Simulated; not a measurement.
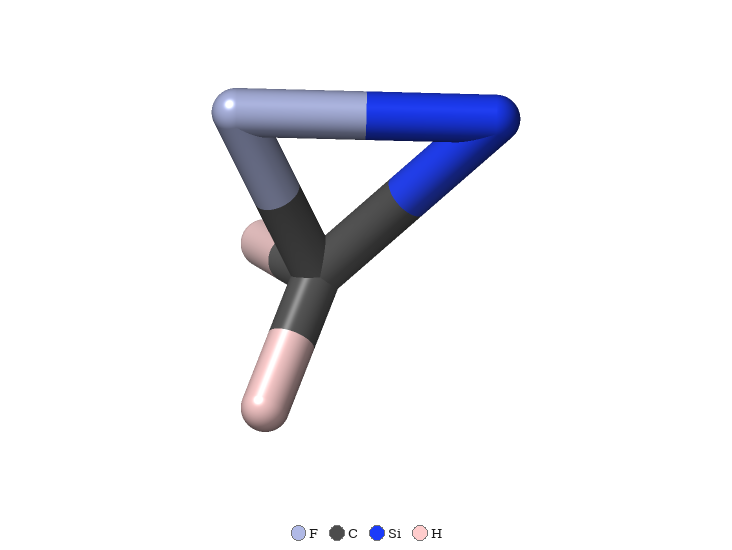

Stick drawing of a structure.

State: charge +1, singlet. The computed structure is the end point of a PBE0-D4/def2-TZVP optimisation. No frequency run is at hand to confirm it as a minimum.

### Count the atoms of each element.

CH2FSi(+), 5 atoms: 1 carbon, 2 hydrogen, 1 fluorine and 1 silicon.

### What is the point group of this geometry?

Cs.

Run time: the PBE0-D4/def2-TZVP run behind this (5 atoms in its input) needed 7.5 s of wall time on 2 threads of Intel Xeon 6975P-C. The host was shared, so the time is rough. The program was a development build.
